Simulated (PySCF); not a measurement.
# C3H12N2Si2: what the fields show

The calculation's input:

```
{"job": {"kind": "uv", "xc": "CAM-B3LYP", "basis": "def2-SVPD", "nstates": 8, "ntriplets": 3}, "charge": 0, "multiplicity": 1}
C     -2.129024    -1.803397     0.183345
C     -2.047149    -0.501758    -0.035983
C     -1.511011     0.489940     0.928799
Si     0.252631     1.060080     0.430273
N      0.359769     1.954636    -1.039521
N      1.192873    -0.376573     0.241209
Si     2.794315    -0.550569    -0.382240
H     -2.497240    -2.489557    -0.560808
H     -1.842039    -2.236617     1.128724
H     -2.349496    -0.100520    -0.996032
H     -2.156644     1.367629     0.955949
H     -1.492267     0.064055     1.930895
H      0.794702     1.939415     1.471266
H     -0.182623     2.793721    -1.157657
H      0.432474     1.456430    -1.910833
H      0.700995    -1.233688     0.433363
H      3.565208     0.608969     0.054606
H      2.795844    -0.625181    -1.851092
H      3.308878    -1.807766     0.168274
```

Command:

```sh
OMP_NUM_THREADS=1 python probes_run.py task.json out
```

Geometry: GFN2-xTB.

Level of theory: PySCF, CAM-B3LYP/def2-SVPD, SCF density, gas phase.

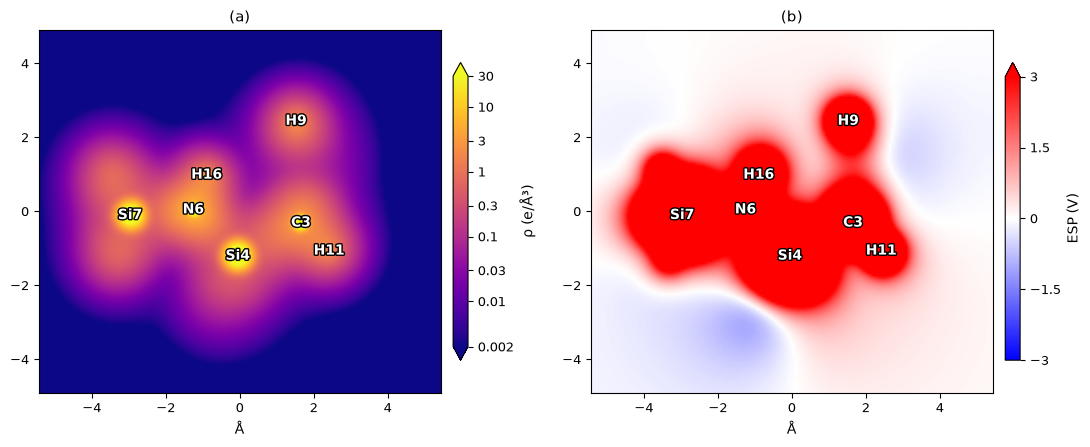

Figure 1. (a) electron density; (b) molecular electrostatic potential on the plane of atoms Si4, N6 and H16.

Read the bonding off the picture.

Answer. Atoms in the plane: C, Si, N and H. Si–N (1.73 Å): ρ is about 1.1 e/Å³ halfway. C–Si (1.92 Å): ρ is about 0.92 e/Å³ halfway. N–H (1.01 Å): ρ is about 2.8 e/Å³ halfway. C–H (1.09 Å): ρ is about 1.9 e/Å³ halfway. In this plane, outside the dense part of the molecule, the potential is most negative (−1.0 V) near N5, which lies off the plane.

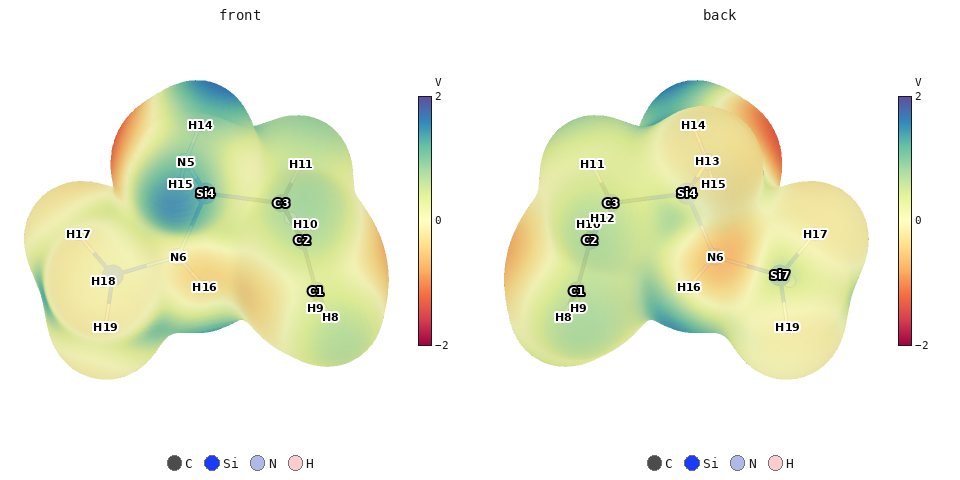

Figure 2. The molecular electrostatic potential painted on the density surface at 0.002 e/bohr³, seen from the front and from behind; red is negative and blue positive.

Where is the surface potential most negative and most positive?

Answer. The most negative region (about −1.3 V) lies over N5, the most positive (about +1.6 V) over H14 and H15. N5 is a likely acceptor of a hydrogen bond.

What dipole moment does the calculation give?

Answer. Its dipole moment is 1.45 D.

Time and hardware: the TDDFT CAM-B3LYP/def2-SVPD run behind this (19 atoms in its input) took 2.1 min of wall time on one thread of Arm Neoverse N1, with a peak memory of 1.1 GiB. The host was shared with other jobs.
